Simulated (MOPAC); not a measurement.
**PM6-D3 run of C3H9PS (trimethylphosphine sulfide)**

Aim: the vertical ionisation energy of C3H9PS (trimethylphosphine sulfide) at PM6-D3, from 2 runs. 

Program for the calculation: MOPAC 23.2.5.

1 further run of the same task is left out (set aside as unsound or not needed).

## Step 1: Starting point

C3H9PS has 14 atoms, charge 0, and is taken as a singlet. SMILES: `CP(C)(C)=S`. The shape was relaxed beforehand at PM6-D3.

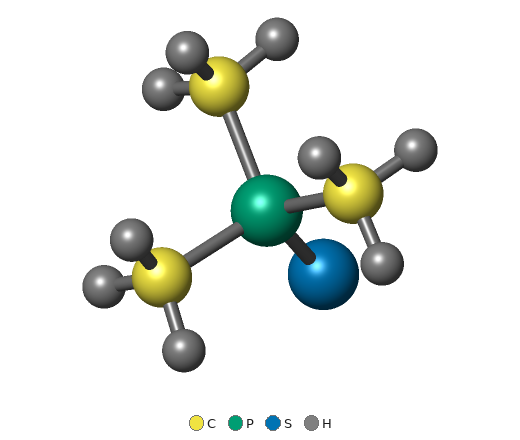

The structure, seen from a chosen angle (carbon yellow, phosphorus teal, sulfur blue, hydrogen grey).

## Step 2: The harmonic vibrations at PM6-D3

The input, run.mop:

```
PM6-D3 SINGLET THERMO(200,600,200) FORCE THREADS=1 AUX(PRECISION=6)
job C3H9PS

C     -1.644858 +1     0.476065 +1     0.173841 +1
P      0.153838 +1     0.465487 +1    -0.338295 +1
C      1.105854 +1     0.354703 +1     1.267698 +1
C      0.406180 +1    -1.197024 +1    -1.156945 +1
S      0.662964 +1     1.976185 +1    -1.451715 +1
H     -1.883379 +1     1.395030 +1     0.728936 +1
H     -1.902005 +1    -0.382239 +1     0.800784 +1
H     -2.298590 +1     0.468034 +1    -0.710489 +1
H      0.966488 +1     1.268595 +1     1.863415 +1
H      2.184989 +1     0.271628 +1     1.072565 +1
H      0.797970 +1    -0.502069 +1     1.873512 +1
H      0.116552 +1    -2.027119 +1    -0.506591 +1
H      1.459784 +1    -1.331300 +1    -1.442311 +1
H     -0.178862 +1    -1.263647 +1    -2.085762 +1
```

Started as:

```
$ mopac run.mop
```

run.out:

```text
MOPAC v23.2.5
PM6-D3 CALCULATION RESULTS
[...]
           Empirical Formula: C3 H9 P S  =    14 atoms
      MOLECULAR POINT GROUP   :   C3v
[...]
 DIPOLE           X         Y         Z       TOTAL
 POINT-CHG.    -2.911     3.779     5.395     7.201
 HYBRID         0.410    -0.532    -0.760     1.014
 SUM           -2.501     3.246     4.635     6.187
          GRADIENT NORM =   0.04712
[...]
          ZERO POINT ENERGY      66.511 KCAL/MOL
[...]
 FREQUENCY           130.42         C  4 -- H 12         +11.3% (240.8%)      0.0%
[...]
 FREQUENCY           141.07         C  4 -- H 12         +20.1% (293.9%)      0.0%
[...]
 FREQUENCY          2709.63         C  3 -- H 11         +41.5% ( 66.5%)     99.5%
[...]
 FREQUENCY          2714.48         C  1 -- H  7         +20.9% ( 47.1%)     99.4%
[...]
 FREQUENCY          2796.94         C  1 -- H  7         +20.2% ( 43.3%)     96.0%
[...]
 FREQUENCY          2803.94         C  3 -- H 11         +12.0% ( 33.3%)     95.4%
[...]
   TEMP. (K)   PARTITION FUNCTION   H.O.F.    ENTHALPY  HEAT CAPACITY ENTROPY
                                   KCAL/MOL   CAL/MOLE    CAL/K/MOL  CAL/K/MOL
 298.00  VIB.     0.7398D+02                  3302.2316    21.5109    19.6339
         ROT.     0.6908D+05                   888.2803     2.9808    25.1242
         INT.     0.5110D+07                  4190.5119    24.4917    44.7581
         TRA.     0.1087D+28                  1480.4672     4.9680    39.9490
         TOT.                      -70.693    5670.9791    29.4598    84.7071
 200.00  VIB.     0.1160D+02                  1514.7163    15.1265    12.4447
         ROT.     0.3798D+05                   596.1613     2.9808    23.9355
[...]
           FORCE CONSTANT IN CARTESIAN COORDINATES (Millidynes/A)
    ATOM   CHEMICAL       X               Y               Z
   NUMBER   SYMBOL  FORCE CONSTANT  FORCE CONSTANT  FORCE CONSTANT
      1       C        5.475713        6.124184        6.191732
      2       P        6.159293        6.213334        6.351330
      3       C        6.068413        5.531487        6.191729
      4       C        6.068536        6.074900        5.648194
      5       S        0.898884        1.325499        2.414869
      6       H        1.209447        1.027937        3.134279
      7       H        1.257369        1.531058        2.591830
      8       H        1.210689        3.634664        0.526311
      9       H        0.791575        1.445833        3.134255
     10       H        4.088881        0.756447        0.526335
[...]
 * JOB ENDED NORMALLY *
[...]
```

Run time: 0.48 s. Hardware: 1 thread of Arm Neoverse N1, shared host.

## Step 3: The doublet cation: a single-point energy at PM6-D3

The input, job.mop:

```
PM6-D3 1SCF CHARGE=1 DOUBLET DISP AUX(PRECISION=9) THREADS=1
C3H9PS

C     -1.644858 1     0.476065 1     0.173841 1
P      0.153838 1     0.465487 1    -0.338295 1
C      1.105854 1     0.354703 1     1.267698 1
C      0.406180 1    -1.197024 1    -1.156945 1
S      0.662964 1     1.976185 1    -1.451715 1
H     -1.883379 1     1.395030 1     0.728936 1
H     -1.902005 1    -0.382239 1     0.800784 1
H     -2.298590 1     0.468034 1    -0.710489 1
H      0.966488 1     1.268595 1     1.863415 1
H      2.184989 1     0.271628 1     1.072565 1
H      0.797970 1    -0.502069 1     1.873512 1
H      0.116552 1    -2.027119 1    -0.506591 1
H      1.459784 1    -1.331300 1    -1.442311 1
H     -0.178862 1    -1.263647 1    -2.085762 1
```

Started as:

```
$ mopac job.mop
```

job.out:

```text
MOPAC v23.2.5
PM6-D3 CALCULATION RESULTS
[...]
           Empirical Formula: C3 H9 P S  =    14 atoms
      MOLECULAR POINT GROUP   :   C3v
[...]
     SCF FIELD WAS ACHIEVED
[...]
                              SUM =        116.69547 KCAL/MOL = FINAL HEAT OF FORMATION
          TOTAL ENERGY            =       -801.77501 EV
          ELECTRONIC ENERGY       =      -3171.07709 EV
          CORE-CORE REPULSION     =       2369.30208 EV
          COSMO AREA              =        147.02 SQUARE ANGSTROMS
          COSMO VOLUME            =        145.65 CUBIC ANGSTROMS
          IONIZATION POTENTIAL    =         14.468198 EV
          ALPHA SOMO LUMO (EV)    =        -14.468 -3.370
          BETA  SOMO LUMO (EV)    =        -15.363 -6.731
          NO. OF ALPHA ELECTRONS  =         16
          NO. OF BETA  ELECTRONS  =         15
          MOLECULAR WEIGHT        =        108.1379         POINT GROUP:  C3v
[...]
                             CARTESIAN COORDINATES
   1    C       -1.644858000     0.476065000     0.173841000
   2    P        0.153838000     0.465487000    -0.338295000
   3    C        1.105854000     0.354703000     1.267698000
   4    C        0.406180000    -1.197024000    -1.156945000
   5    S        0.662964000     1.976185000    -1.451715000
   6    H       -1.883379000     1.395030000     0.728936000
   7    H       -1.902005000    -0.382239000     0.800784000
   8    H       -2.298590000     0.468034000    -0.710489000
   9    H        0.966488000     1.268595000     1.863415000
  10    H        2.184989000     0.271628000     1.072565000
  11    H        0.797970000    -0.502069000     1.873512000
  12    H        0.116552000    -2.027119000    -0.506591000
  13    H        1.459784000    -1.331300000    -1.442311000
[...]
              NET ATOMIC CHARGES AND DIPOLE CONTRIBUTIONS
  ATOM NO.   TYPE          CHARGE      No. of ELECS.   s-Pop       p-Pop       d-Pop
    1          C          -0.716812        4.7168     1.11034     3.60647
    2          P           1.172429        3.8276     1.19025     2.56670     0.07062
    3          C          -0.730523        4.7305     1.11055     3.61997
    4          C          -0.729273        4.7293     1.11053     3.61874
    5          S           0.004097        5.9959     1.96281     3.22553     0.80756
    6          H           0.220209        0.7798     0.77979
    7          H           0.227933        0.7721     0.77207
    8          H           0.220288        0.7797     0.77971
    9          H           0.220382        0.7796     0.77962
   10          H           0.219689        0.7803     0.78031
   11          H           0.225633        0.7744     0.77437
   12          H           0.225861        0.7741     0.77414
[...]
 DIPOLE           X         Y         Z       TOTAL
 POINT-CHG.    -0.648    -1.499     1.133     1.988
 HYBRID         0.241     0.580    -0.437     0.765
 SUM           -0.407    -0.919     0.696     1.223
[...]
                    (S**2)  =    1.537271
[...]
 * JOB ENDED NORMALLY *
[...]
```

Run time: 0.14 s. Hardware: 1 thread of Arm Neoverse N1, shared host.

## Step 4: Results

At PM6-D3:

| quantity | value |
| --- | --- |
| run 2, PM6-D3: heat of formation | -70.7 kcal/mol |
| run 2, PM6-D3: lowest harmonic wavenumber | 130 cm⁻¹ |
| run 2, PM6-D3: highest harmonic wavenumber | 2804 cm⁻¹ |
| run 2, PM6-D3: zero-point energy | 278.3 kJ/mol |
| doublet cation: total energy | -29.46469 Eh |
| doublet cation: HOMO energy (over α and β) | -14.47 eV |
| doublet cation: LUMO energy (over α and β) | -6.73 eV |
| doublet cation: dispersion energy | -12.06 kJ/mol |
| doublet cation: heat of formation | 116.7 kcal/mol |
| doublet cation: ⟨S²⟩ | 1.537 |
| vertical ionisation energy (to the doublet cation) | 8.126 eV |

What this shows: Removing an electron at fixed nuclei costs 8.13 eV (784 kJ/mol). All 36 modes (run 2, PM6-D3) are real, so the shape is a minimum at this level. ⟨S²⟩ (doublet cation) is 1.54 where a pure doublet has 0.75: the reference is spin-contaminated.
